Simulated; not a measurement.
# WSi2P4 monolayer in a perpendicular field

Wanted: the out-of-plane response of the WSi2P4 monolayer. A positive field points along +c.

Calculated with an electronic-structure code; plane-wave DFT, PBEsol-D3(BJ), built-in PAW, in the first sound run; inputs show where later runs differ.

## (1) The starting structure

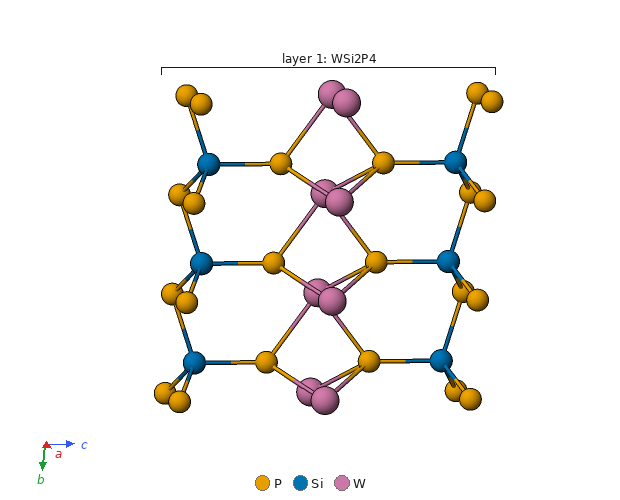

Start, viewed from the side, with the c axis across the page; phosphorus orange, silicon blue, tungsten pink. 1×3×1 cells are drawn. Bonds to atoms that aren't drawn are left out. Some periodic images of atoms are drawn too.

The cell holds 7 atoms: 4 P, 2 Si and 1 W. Cell: a = 3.480 Å, b = 3.480 Å, c = 26.511 Å, α = 90.0°, β = 90.0°, γ = 120.0°. Vacuum lies along c.

## (2) Relaxing the slab

The starting cell is a guess, so the in-plane lattice and the atoms are relaxed first, with the slab cut off from its images along the normal. The program lengthens the vector along the normal by itself, so c and the volume that it reports differ from the typed ones.

input.yaml

```yaml
crystal:
  lattice:
    - [3.48, 0.0, 0.0]
    - [-1.74, 3.0137684052, 0.0]
    - [0.0, 0.0, 26.5110506903]
  atoms:
    - { symbol: P, position: [0.0, 0.0, 0.3394810755] }
    - { symbol: Si, position: [0.3333333333, 0.6666666667, 0.363789344] }
    - { symbol: P, position: [0.3333333333, 0.6666666667, 0.4433787961] }
    - { symbol: W, position: [0.0, 0.0, 0.5] }
    - { symbol: P, position: [0.3333333333, 0.6666666667, 0.5566212039] }
    - { symbol: Si, position: [0.3333333333, 0.6666666667, 0.636210656] }
    - { symbol: P, position: [0.0, 0.0, 0.6605189245] }
  periodic: [true, true, false]
kpoints:
  mp_grid: { grid: [12, 12, 1] }
hamiltonian:
  xc: pbesol
  dispersion: d3bj
scf:
  occupations: { method: fermi_dirac, width: 0.05 }
  convergence: { dr2_threshold: 1.0e-09 }
relax:
  f_tol: 0.004
  max_steps: 90
  cell: {}
output:
  write_potential: true
  write_density: true
  volumetric_format: npy
```

On the command line:

```sh
dft run input.yaml --threads 4 --pin off --max-ram 6144MiB --backend cpu --events-out ev --progress --plain --runs-dir out
```

Numbers of over 12 decimals in the logs are rounded to 6 here.

Output:

```text
Warning: crystal.periodic: the lattice vector that does not repeat stood 0.000° off the slab's normal, 26.511 Å along it as the deck builds it. The run solves the slab on a vector along the normal, 40.822 Å long, with every atom where it was (on the deck's vector they left 18.00 Å outside them, and the widest stretch free of ions among them is 2.11 Å). A fractional position that the run reports is one of the run's ce [...]
Warning: relax.cell: scf.convergence.dr2_threshold = 1e-9 eV is looser than the 2.04284727655e-10 eV advised for a relaxation that steers and ends on the stress (1e-10 eV for each atom of the cell: 7, times the square of relax.cell.stress_2d_tol = 0.05 N/m over 18.5 Å (the atoms' height at the walk's start and 5 Å past either face), 2.701e-2 GPa, over a crystal's default 0.05). What an SCF threshold leaves in a stress goes as its square root, and in the free energy as the threshold itself, and one threshold admits the most on a small cell: [figures from the program's tests cut] Set scf.convergence.dr2_threshold to 2.04284727655e-10 eV or tighter. [rest of the remark cut]
crystal.periodic: the lattice vector that does not repeat stood 0.000° off the slab's normal, 26.511 Å along it as the deck builds it. The run solves the slab on a vector along the normal, 40.822 Å long, with every atom where it was (on the deck's vector they left 18.00 Å outside them, and the widest stretch free of ions among them is 2.11 Å). A fractional position that the run reports is one of the run's cell, which [...]
Engine: dft, aarch64-unknown-linux-gnu
Pseudopotentials: kind: paw
Pseudopotential: P, paw, valence charge 5, recommended cutoff 420 eV (normal), P.paw
Pseudopotential: Si, paw, valence charge 4, recommended cutoff 420 eV (normal), Si.paw
Pseudopotential: W, paw, valence charge 14, recommended cutoff 420 eV (normal), W.paw
Functional definition: PBEsol
  exchange = pbesol_x
  correlation = pbesol_c
Crystal: 7 atoms, lattice volume = 428.139 Å³
Basis set: ecut = 420 eV, 8363 PW (Γ), exchange–correlation on 48×48×576 points (8 copies of the dense FFT grid, shifted against one another)
Bands: 28, of which v1, the nominal top of the filled ones, is band 21 counted from 1 (20 counted from 0)
Symmetry: 12 space group operations
Space group: P-6m2 (ITA 187), of the structure as read, at distance tolerance 7.5e-5 Å
k-points: 19 of 144 (time reversal used)
Non-local potential: P, projectors of the file, l = 0: 2, l = 1: 2, l = 2: 2
Non-local potential: Si, projectors of the file, l = 0: 2, l = 1: 2, l = 2: 2
Non-local potential: W, projectors of the file, l = 0: 3, l = 1: 2, l = 2: 2, l = 3: 1
PAW form: soft (Blöchl's): semilocal exchange-correlation on the pseudo side does not see the compensation charge
PAW frozen core: P, regenerated for the run's functional, and the local potential with it (the file was generated under x = pbe(κ = 0.804, μ = 0.219515), c = pbe(β = 0.066725))
PAW frozen core: Si, regenerated for the run's functional, and the local potential with it (the file was generated under x = pbe(κ = 0.804, μ = 0.219515), c = pbe(β = 0.066725))
PAW frozen core: W, regenerated for the run's functional, and the local potential with it (the file was generated under x = pbe(κ = 0.804, μ = 0.219515), c = pbe(β = 0.066725))
PAW one-centre angular grid: P, 110 points (default); XC on 64 Gauss nodes
PAW one-centre angular grid: Si, 110 points (default); XC on 64 Gauss nodes
PAW one-centre angular grid: W, 590 points (default); XC on 64 Gauss nodes
Initial density: superposition of atomic densities (neutral atoms: chi_scale 0, normalization atom), corrected by the library's trained network
Initial wavefunctions: pseudopotential atomic-orbital guess
Functional: x = pbesol(κ = 0.804, μ = 0.123457), c = pbesol(β = 0.046)
SCF iter   1: F=—  HF=-14461.988825 eV  |F-HF|=—  |Δ(HF+E_count)|=         —  Δρ=5.38e-3  dr2=1.32e0  ethr=1.77e-3  ⟨swp⟩=15.9  Hψ=4958  notcnv=0
preconditioner: auto → Resta (q_TF=auto, 1.853 Å⁻¹)  ε∞=2.6  [insulator: Δε(μ)=0.559 eV  Ē_g=8.226 eV  σ=0.050 eV  W_gap=0.99  n_scr=24 (ndim 8)  ℏωp=10.5 eV  f_vac=0.689  D(μ)=0.01/eV (n_scr^D=0)  ε∞_Penn≈2.6  vacuum switching on, ρ_ref=4.9e-3 e/Å³]
SCF iter   2: F=—  HF=-14462.158288 eV  |F-HF|=—  |Δ(HF+E_count)|=   1.69e-1  Δρ=1.02e-2  dr2=4.45e0  ethr=1.77e-3  ⟨swp⟩=4.9  Hψ=1222  notcnv=0  defer=29  recentre
preconditioner: auto → LDOS  [metal: Δε(μ)=0.055 eV  Ē_g=8.299 eV  σ=0.050 eV  W_gap=0.27  n_scr=24 (ndim 8)  ℏωp=10.5 eV  f_vac=0.689  D(μ)=1.97/eV (n_scr^D=10)  β→1.0]
SCF iter   3: F=—  HF=-14461.873094 eV  |F-HF|=—  |Δ(HF+E_count)|=   2.85e-1  Δρ=2.07e-3  dr2=2.26e-1  ethr=1.77e-3  ⟨swp⟩=3.9  Hψ=992  notcnv=0  defer=23
SCF iter   4: F=—  HF=-14461.852982 eV  |F-HF|=—  |Δ(HF+E_count)|=   2.01e-2  Δρ=6.86e-4  dr2=8.22e-3  ethr=5.39e-4  ⟨swp⟩=2.8  Hψ=793  notcnv=0  defer=32
SCF iter   5: F=—  HF=-14461.853962 eV  |F-HF|=—  |Δ(HF+E_count)|=   9.80e-4  Δρ=2.46e-4  dr2=4.85e-4  ethr=1.96e-5  ⟨swp⟩=3.6  Hψ=1144  notcnv=0  defer=32
SCF iter   6: F=—  HF=-14461.853895 eV  |F-HF|=—  |Δ(HF+E_count)|=   6.70e-5  Δρ=8.85e-5  dr2=1.39e-4  ethr=1.15e-6  ⟨swp⟩=3.2  Hψ=1169  notcnv=0  defer=32
SCF iter   7: F=—  HF=-14461.853890 eV  |F-HF|=—  |Δ(HF+E_count)|=   5.19e-6  Δρ=4.47e-5  dr2=3.42e-5  ethr=3.30e-7  ⟨swp⟩=2.5  Hψ=874  notcnv=0  defer=32
SCF iter   8: F=—  HF=-14461.853932 eV  |F-HF|=—  |Δ(HF+E_count)|=   4.19e-5  Δρ=1.36e-5  dr2=7.04e-6  ethr=8.14e-8  ⟨swp⟩=3.3  Hψ=1014  notcnv=0  defer=32
SCF iter   9: F=—  HF=-14461.853932 eV  |F-HF|=—  |Δ(HF+E_count)|=   2.51e-7  Δρ=4.18e-6  dr2=2.54e-7  ethr=1.68e-8  ⟨swp⟩=2.2  Hψ=784  notcnv=0  defer=32
SCF iter  10: F=—  HF=-14461.854062 eV  |F-HF|=—  |Δ(HF+E_count)|=   1.31e-4  Δρ=1.73e-6  dr2=4.23e-8  ethr=6.05e-10  ⟨swp⟩=3.1  Hψ=1110  notcnv=0  defer=32
SCF iter  11: F=-14461.854062 eV  HF=-14461.854062 eV  |F-HF|=1.78e-9  |Δ(HF+E_count)|=  9.82e-11  Δρ=3.67e-7  dr2=8.53e-10  ethr=2.38e-12  ⟨swp⟩=12.6  Hψ=5644  notcnv=0
SCF 1 converged in 11 iterations: F = -14461.854062 eV  dr2 = 8.53e-10
  greatest PAW one-centre occupation: 1.000 electrons in one spin orbital (limit 2), on the W atom at site 3 (counted from 0), in its partial waves of l = 0
relax step   1: F+E_penalty+E_count = -14461.85406249 eV  Δ(F+E_penalty+E_count) = +0.000e0 eV  max|allowed force component| = 3.675e0 eV/Å  Δτ_max = 0.0000 Å  P = +2.341 N/m  Ω = 428.139 Å³  fix = [c, alpha, beta]  reactions: c +0.000 N/m  (11 SCF iters, accepted)
Crystal: 7 atoms, lattice volume = 421.607 Å³
[...]
SCF iter   3: F=—  HF=-14463.717135 eV  |F-HF|=—  |Δ(HF+E_count)|=   8.18e-3  Δρ=1.90e-3  dr2=4.10e-2  ethr=2.32e-4  ⟨swp⟩=4.1  Hψ=1006  notcnv=0  defer=32
SCF iter   4: F=—  HF=-14463.713143 eV  |F-HF|=—  |Δ(HF+E_count)|=   3.99e-3  Δρ=5.61e-4  dr2=1.89e-3  ethr=9.77e-5  ⟨swp⟩=3.1  Hψ=943  notcnv=0  defer=32
SCF iter   5: F=—  HF=-14463.712878 eV  |F-HF|=—  |Δ(HF+E_count)|=   2.65e-4  Δρ=2.39e-4  dr2=2.53e-4  ethr=4.50e-6  ⟨swp⟩=3.3  Hψ=1001  notcnv=0  defer=32
SCF iter   6: F=—  HF=-14463.712895 eV  |F-HF|=—  |Δ(HF+E_count)|=   1.74e-5  Δρ=7.61e-5  dr2=5.21e-5  ethr=6.02e-7  ⟨swp⟩=3.2  Hψ=1064  notcnv=0  defer=32
SCF iter   7: F=—  HF=-14463.712889 eV  |F-HF|=—  |Δ(HF+E_count)|=   6.19e-6  Δρ=2.90e-5  dr2=6.83e-6  ethr=1.24e-7  ⟨swp⟩=3.2  Hψ=1114  notcnv=0  defer=32
SCF iter   8: F=—  HF=-14463.712890 eV  |F-HF|=—  |Δ(HF+E_count)|=   9.24e-7  Δρ=1.70e-5  dr2=1.67e-6  ethr=1.63e-8  ⟨swp⟩=2.8  Hψ=1060  notcnv=0  defer=32
SCF iter   9: F=—  HF=-14463.713022 eV  |F-HF|=—  |Δ(HF+E_count)|=   1.32e-4  Δρ=4.28e-6  dr2=9.62e-8  ethr=3.98e-9  ⟨swp⟩=3.2  Hψ=1113  notcnv=0  defer=32
SCF iter  10: F=—  HF=-14463.713022 eV  |F-HF|=—  |Δ(HF+E_count)|=   5.41e-9  Δρ=5.41e-7  dr2=2.12e-9  ethr=2.29e-10  ⟨swp⟩=3.3  Hψ=1159  notcnv=0  defer=32
SCF iter  11: F=-14463.713022 eV  HF=-14463.713022 eV  |F-HF|=6.18e-11  |Δ(HF+E_count)|=  2.96e-10  Δρ=1.24e-7  dr2=1.03e-10  ethr=2.38e-12  ⟨swp⟩=13.9  Hψ=5036  notcnv=0
SCF 3 converged in 11 iterations: F = -14463.713022 eV  dr2 = 1.03e-10
relax step   3: F+E_penalty+E_count = -14463.71302202 eV  Δ(F+E_penalty+E_count) = -2.700e-1 eV  max|allowed force component| = 5.310e-1 eV/Å  Δτ_max = 0.1948 Å  P = -1.263 N/m  Ω = 411.551 Å³  energy of the carried Pulay correction = +1.076e-3 eV  fix = [c, alpha, beta]  reactions: c -0.000 N/m  (11 SCF iters, accepted)
[...]
relax step   4: F+E_penalty+E_count = -14463.75095967 eV  Δ(F+E_penalty+E_count) = -3.794e-2 eV  max|allowed force component| = 1.004e-1 eV/Å  Δτ_max = 0.0785 Å  P = -0.451 N/m  Ω = 406.179 Å³  energy of the carried Pulay correction = +1.434e-3 eV  fix = [c, alpha, beta]  reactions: c -0.000 N/m  (10 SCF iters, accepted)
[...]
relax step   5: F+E_penalty+E_count = -14463.75240861 eV  Δ(F+E_penalty+E_count) = -1.449e-3 eV  max|allowed force component| = 9.170e-3 eV/Å  Δτ_max = 0.0091 Å  P = +0.032 N/m  Ω = 405.380 Å³  energy of the carried Pulay correction = +1.488e-3 eV  fix = [c, alpha, beta]  reactions: c +0.000 N/m  (8 SCF iters, accepted)
[...]
relax step   6: F+E_penalty+E_count = -14463.75241119 eV  Δ(F+E_penalty+E_count) = -2.582e-6 eV  max|allowed force component| = 8.560e-4 eV/Å  Δτ_max = 0.0016 Å  P = -0.000 N/m  Ω = 405.548 Å³  energy of the carried Pulay correction = +1.476e-3 eV  fix = [c, alpha, beta]  reactions: c -0.000 N/m  (7 SCF iters, accepted)
Initial wavefunctions: pseudopotential atomic-orbital guess (no wavefunctions were taken with the density)
iter 1 solved again at ethr=1.60e-7 eV; its pass at ethr=3.10e-3 eV (dr2=6.74e-5 eV) is discarded
SCF iter   1: F=—  HF=-14463.751264 eV  |F-HF|=—  |Δ(HF+E_count)|=         —  Δρ=3.42e-5  dr2=5.66e-7  ethr=1.60e-7  ⟨swp⟩=6.9  Hψ=8036  notcnv=0
SCF iter   2: F=—  HF=-14463.751320 eV  |F-HF|=—  |Δ(HF+E_count)|=   5.63e-5  Δρ=1.74e-5  dr2=1.44e-7  ethr=1.35e-9  ⟨swp⟩=3.7  Hψ=1335  notcnv=0
SCF iter   3: F=—  HF=-14463.751320 eV  |F-HF|=—  |Δ(HF+E_count)|=   3.23e-7  Δρ=1.58e-6  dr2=8.87e-8  ethr=3.42e-10  ⟨swp⟩=3.1  Hψ=1076  notcnv=0
SCF iter   4: F=—  HF=-14463.751320 eV  |F-HF|=—  |Δ(HF+E_count)|=   9.96e-9  Δρ=7.52e-7  dr2=2.15e-9  ethr=2.11e-10  ⟨swp⟩=2.6  Hψ=780  notcnv=0
SCF iter   5: F=-14463.751320 eV  HF=-14463.751320 eV  |F-HF|=5.93e-10  |Δ(HF+E_count)|=  7.11e-10  Δρ=3.79e-7  dr2=7.87e-10  ethr=2.38e-12  ⟨swp⟩=18.3  Hψ=5297  notcnv=0
SCF 7 converged in 5 iterations: F = -14463.751320 eV  dr2 = 7.87e-10
relax step   7: F+E_penalty+E_count = -14463.75132028 eV  Δ(F+E_penalty+E_count) = +1.091e-3 eV  max|allowed force component| = 9.908e-4 eV/Å  Δτ_max = 0.0000 Å  P = -0.019 N/m  Ω = 405.548 Å³  fix = [c, alpha, beta]  reactions: c -0.000 N/m  stress off target by 1.91e-2 N/m on what of the cell is left free  SCF on the basis re-selected at this cell (its energy is not comparable with the rows above)  (5 SCF iters)
basis re-selected at this cell: Δ(F+E_penalty+E_count) = +1.091e-3 eV, ΔP = -0.019 N/m vs the last step (what re-selecting the basis moved, of the pressure what is left beyond the Pulay correction that the steps carried, after the strain that the cell walked since its last selection, with what the two solves' SCF thresholds leave and, on support functions, any second-order correction that the steps lacked; it is no m [...]
SCF converged after 5 iterations
Free energy (F): -14463.751320 eV
Harris-Foulkes:  -14463.751320 eV  (|F-HF|=5.93e-10)
Internal energy: -14463.751319 eV  (E = F + TS)
E sigma→0 (E₀):  -14463.751319 eV
Entropy (-TS):   -0.000002 eV (-0.000 meV/atom)
Fermi energy:    -4.815493 eV
--- Per-component energies (eV) ---
  E_band       = -779.996731
  E_kinetic    = 822.212475
  E_local      = -111538.548036  (includes V_loc(G=0)·N_el)
  E_nonlocal   = 192.422612
  E_hartree    = 55243.777022
  E_xc         = -622.535241
  E_vxc        = -580.094888  (∫ρ·V_xc dr)
  E_paw        = -11651.203422  (= ΣΔE_a)
  E_vpaw       = -163.544635  (= ΣTr[D̂ρ^β])
  E_aug_tail   = -0.000043  (compensation charges beyond the density's cutoff)
  E_ewald      = 53091.806155
  E_disp       = -2.152138  (pairwise vdW)
  E_core_change = 0.469298  (= ΣΔE_core)
  E_smearing   = -0.000002  (= −TS)
  E_closure    = -0.000000  (closes the sum)
  Σ components = -14463.751320   (vs F -14463.751320, Δ=0.00e0)
--- Forces (eV/Å), atoms counted from 1 ---
  atom   1  P      0.00000000    -0.00000000    -0.00099084
  atom   2  Si    -0.00000000     0.00000000     0.00076471
  atom   3  P      0.00000000    -0.00000000    -0.00061457
  atom   4  W      0.00000000    -0.00000000     0.00000000
  atom   5  P      0.00000000    -0.00000000     0.00061457
  atom   6  Si    -0.00000000     0.00000000    -0.00076471
  atom   7  P      0.00000000    -0.00000000     0.00099084
  max |Σ_I F_I| component: 8.14e-16 eV/Å
--- 2D stress c σ (N/m, compression-positive) ---
       -0.019117       0.000000       0.000000
        0.000000      -0.019117      -0.000000
        0.000000      -0.000000      -0.000000
  P = ½ c Tr σ = -0.0191 N/m
--- Band table (eV; the first three rows and the last of 19) ---
  k-point 0: bands = [... 17 lower, -5.9558, -5.8910, -5.8910, -5.6828, -2.4505, -2.4505, -2.1670, -2.1670, ... 3 higher]
  k-point 1: bands = [... 17 lower, -6.2380, -6.1733, -6.0954, -5.6585, -2.6932, -2.5357, -2.2279, -2.1087, ... 3 higher]
  k-point 2: bands = [... 17 lower, -6.6393, -6.5420, -6.4156, -5.8232, -3.1487, -3.0464, -2.2545, -1.9947, ... 3 higher]
  k-point 18: bands = [... 17 lower, -8.2725, -7.0440, -6.3159, -5.3102, -4.3172, -3.9155, -3.6056, -2.9180, ... 3 higher]
  the weakly bound empty levels are not read free of the cell's end (no_gap_told)
--- Relaxed structure (6 steps of the walk, 6 accepted, 1 SCFs on fresh bases) ---
  F+E_penalty+E_count = -14463.75132028 eV   max|allowed force component| = 9.908e-4 eV/Å   (the final SCF, on the basis selected at the relaxed cell)
  cell:  # Å, volume = 405.5482 Å³
    - [3.386946, 0.0, 0]
    - [-1.693473, 2.933181, 0]
    - [0, 0, 40.822101]
  atoms:
    - { symbol: P, position: [9.166766134266632e-18, -5.2660321015938917e-17, 0.209243] }
    - { symbol: Si, position: [0.333333, 0.666667, 0.234986] }
    - { symbol: P, position: [0.333333, 0.666667, 0.289612] }
    - { symbol: W, position: [1.0573552618554993e-17, -4.9846748047362195e-17, 0.324714] }
    - { symbol: P, position: [0.333333, 0.666667, 0.359817] }
    - { symbol: Si, position: [0.333333, 0.666667, 0.414443] }
    - { symbol: P, position: [1.198033910284336e-17, -4.703317507878546e-17, 0.440186] }
```

Run time: 2.2 min. Hardware: 4 threads of Arm Neoverse N1, shared host; peak memory 0.77 GiB.

The steps of the relaxation:

| step | energy less that of the first step (eV) | largest force component (eV/Å) | volume (Å³) |
| --- | --- | --- | --- |
| 1 | 0.0000 | 3.6747 | 428.14 |
| 2 | -1.5889 | 1.3320 | 421.61 |
| 3 | -1.8590 | 0.5310 | 411.55 |
| 4 | -1.8969 | 0.1004 | 406.18 |
| 5 | -1.8983 | 0.0092 | 405.38 |
| 6 | -1.8983 | 0.0009 | 405.55 |
| 7* | -1.8973 | 0.0010 | 405.55 |

Relaxation steps marked * repeat the geometry before them on a plane-wave basis chosen anew for their cell, so energy and pressure can jump there.

The run keeps the 12 symmetry operations that it works with, so distortions that break them were not tested.

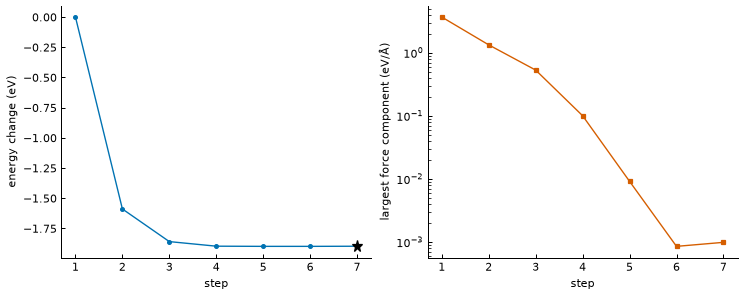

Energy and largest force along the relaxation. Stars mark steps on a basis chosen anew.

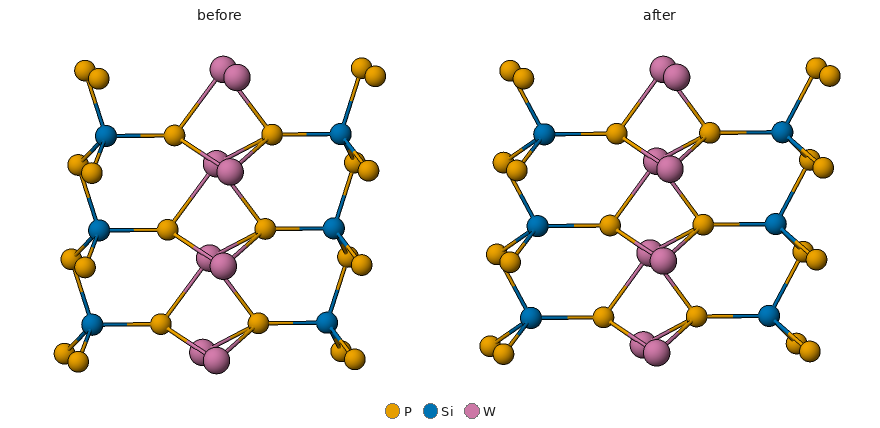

Before and after, at one scale. Bonds to atoms that aren't drawn are left out.

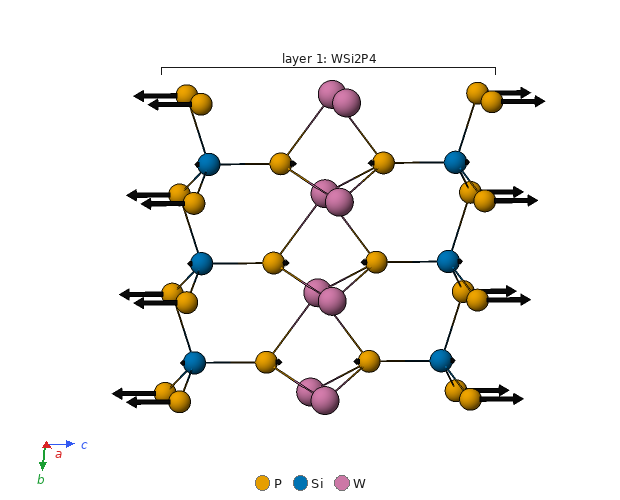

Displacements in the relaxation, exaggerated, measured against the changing cell; the longest in the cell stands for 0.46 Å. Bonds to atoms that aren't drawn are left out. 1×3×1 cells are drawn. Some periodic images of atoms are drawn too.

| cell as run | before | after | change |
| --- | --- | --- | --- |
| a (Å) | 3.480 | 3.387 | -2.7 % |
| b (Å) | 3.480 | 3.387 | -2.7 % |

The atoms that moved most (Å, along periodic axes as changes of fractional coordinates times the final cell, across vacuum about the mean position):

| atom | dx | dy | dz | length |
| --- | --- | --- | --- | --- |
| P1 | 0.000 | 0.000 | -0.458 | 0.458 |
| P7 | 0.000 | 0.000 | 0.458 | 0.458 |
| P5 | 0.000 | 0.000 | -0.068 | 0.068 |
| P3 | 0.000 | 0.000 | 0.068 | 0.068 |
| Si6 | 0.000 | 0.000 | 0.052 | 0.052 |
| Si2 | 0.000 | 0.000 | -0.052 | 0.052 |

The lattice constant a goes from 3.480 to 3.387 Å.

(Part 1 of 4 ends here.)

[Logs are printed without paths, hosts, clocks, repeated set-up lines and the standing remarks that a program may print on its own settings, such as how far it seeks lower states.]

[Hosts, paths, dates, database ids (printed as entryN), source tags and the programs' standing remarks are cut or masked in the printed files.]

[Maps of the electrostatic potential energy from the program leave out the sawtooth potential of an applied field or a dipole correction, so their vacuum need not be flat; planar profiles and work functions include it.]
